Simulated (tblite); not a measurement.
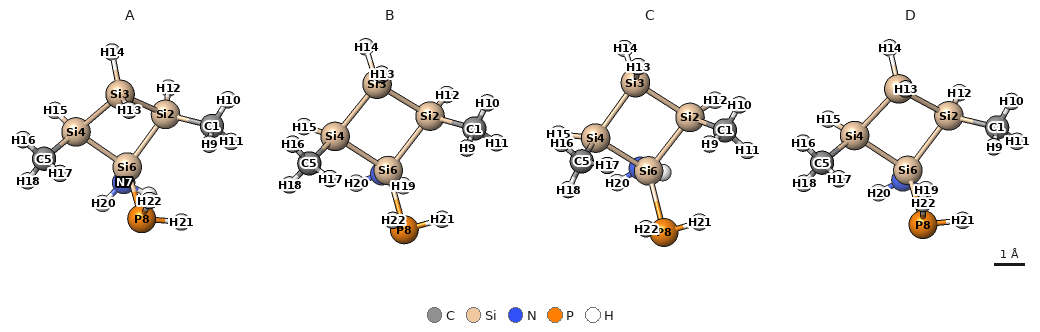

4 geometries from one relaxation of C2H14NPSi4, in shuffled order. The picture is a ball-and-stick view, seen at a tilt.

Level of theory: GFN2-xTB geometry optimisation, gas phase in tblite 0.8.0. 

### Order the frames from highest to lowest energy.

A, D, B, C. They are steps 0, 55, 82, 159, at +86.2 kJ/mol, +8.41 kJ/mol, +4.32 kJ/mol relative to the last. The atom that moves furthest after the best rigid fit is H13 (1.73 Å). Largest moves by element: H 1.73 Å, Si 0.88 Å, P 0.87 Å, C 0.85 Å, N 0.60 Å. Among the contacts that change: Si2–Si6 2.269 → 2.393 Å, Si6–P8 2.189 → 2.283 Å, C1–Si2 1.822 → 1.910 Å, Si3–Si4 2.290 → 2.368 Å. Bond angles that change, for instance: H13–Si3–H14 113.9° → 102.2°, C5–Si4–H15 113.7° → 104.4°, Si2–Si6–N7 115.7° → 106.4°. Among other motions, torsion angles change about Si6–P8 by about 45°, Si2–Si6 by about 40°, Si4–Si6 by about 40°. Over 159 geometry steps the energy falls by 86.2 kJ/mol. The run took 2.5 s on 1 thread of Arm Neoverse V1 (shared host).
